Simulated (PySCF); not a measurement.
BeMe(nPr) (C₄H₁₀Be).

PySCF calculation, CAM-B3LYP/def2-SVPD, gas phase; geometry: GFN2-xTB. No frequency check shows the geometry to be a minimum. GFN2-xTB bond lengths at metals and heavier atoms can be off by up to 0.1 Å and shapes distorted, which carries into these values.

Coordinates in Å:

```
Be1     -1.4779   -0.2899    0.0032
C2      -3.1300    0.2071    0.0008
H3      -3.4489    0.6951    0.9226
H4      -3.8467   -0.6020   -0.1391
H5      -3.3723    0.9246   -0.7844
C6       0.2000   -0.7249   -0.0016
C7       1.1279    0.5048   -0.0027
C8       2.6023    0.1058    0.0025
H9       0.5001   -1.3331   -0.8628
H10      0.5055   -1.3361    0.8553
H11      0.9273    1.1250    0.8742
H12      0.9320    1.1193   -0.8850
H13      2.8357   -0.4978   -0.8728
H14      3.2428    0.9860   -0.0066
H15      2.8349   -0.4779    0.8914
```

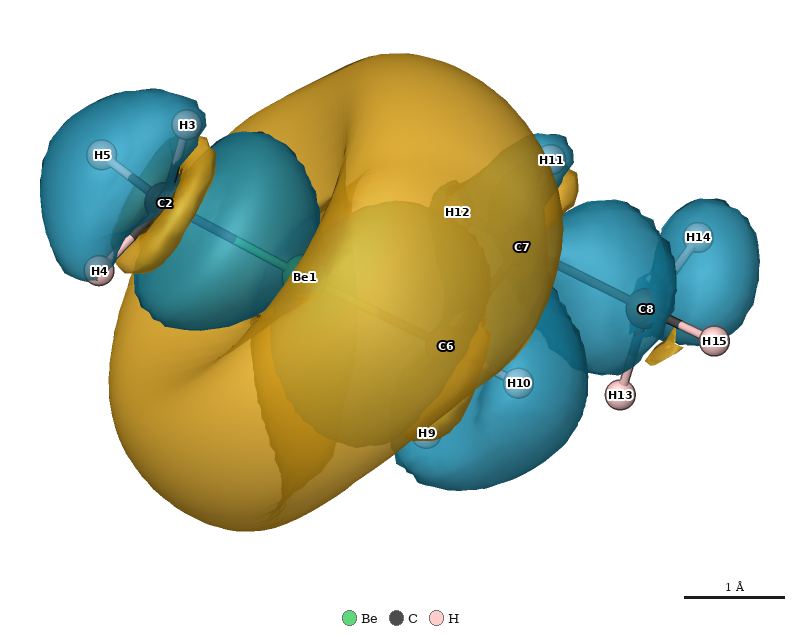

Unrelaxed difference density of T₃ less the ground state (TDA triplet states), ±0.006 e/Å³; yellow: gain, teal: loss.

> How does the charge move on excitation?

0.77 e is displaced in all, of which about 0.4 e passes between atoms: C6 (0.27 e) and C2 (0.07 e) lose electrons and Be1 (0.20 e) gains them. The state: 6.83 eV (182 nm), spin-forbidden from the singlet ground state, mixed metal–ligand; the leading pair carries 93 %; hole on C6 (37 %), Be1 (20 %) and C2 (15 %), electron on Be1 (40 %), C6 (10 %) and C2 (9 %); their centroids lie 0.6 Å apart; T₄ lies within 0.1 eV of it.

The PySCF run took 16 min on 1 thread of Arm Neoverse V1 (shared host), peak memory 0.92 GiB.
